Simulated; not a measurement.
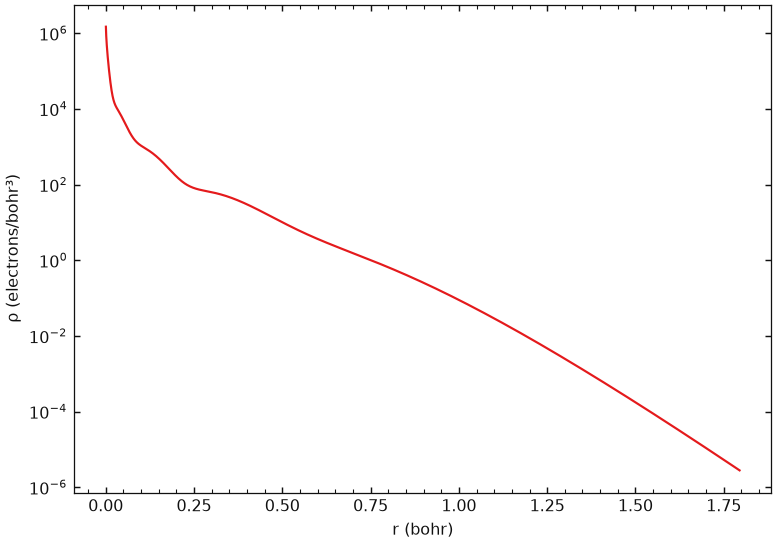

System: the polonium ion Po³⁵⁺, configuration [Kr] 4d10 5s2 5p1 (high spin). Method: scalar-relativistic Kohn-Sham, PBE, spin-polarised, spherical densities, point nucleus; computed with the in-house radial solver.

```
Z 84
configuration [Kr] 4d10 5s2 5p1 6s0 4f0
relativity scalar-relativistic
functional pbe,pbe
spin polarised
nucleus point
c 137.035999084
```

The plot shows the electron density ρ(r) on a logarithmic scale.

Question: Describe it and give its main numbers.

Answer: The density falls from 1.5×10⁶ electrons/bohr³ at the inner end (r = 0.00060 bohr) to 0.001 at r = 1.37 bohr, a common measure of the size of an atom or ion. The steps in the slope mark the shells; the radial density has its minima at 0.020, 0.085 and 0.25 bohr.

Time and hardware: the run behind this took 0.23 s of wall time on one thread (processor not recorded).
